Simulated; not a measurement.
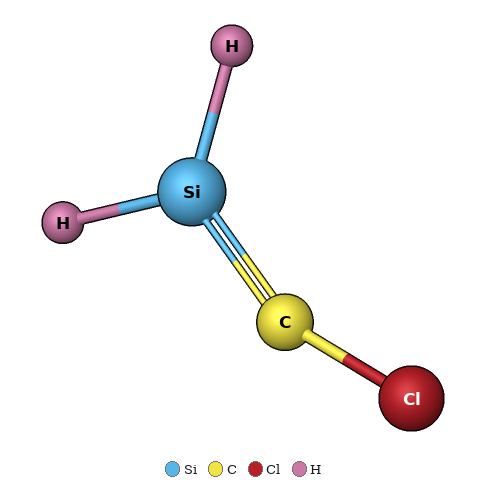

State: neutral, doublet. Computed geometry: PBE0-D4/def2-TZVP optimisation. No frequency run is at hand to confirm it as a minimum. Method: UHF-CCSD(T), frozen core/def2-TZVPP.

Give the ⟨S²⟩ of the determinant at this level.

Answer. 1.190.

Estimate the T1 diagnostic.

Answer. 0.051.

The determinant isn't a pure spin state (⟨S²⟩ up to 1.19).

Time and hardware: the CCSD(T)/def2-TZVPP run behind this (5 atoms in its input) took 32 s (wall time) on 2 threads of AMD EPYC 7B13. The host was shared, so the time is rough. The program was a development build.
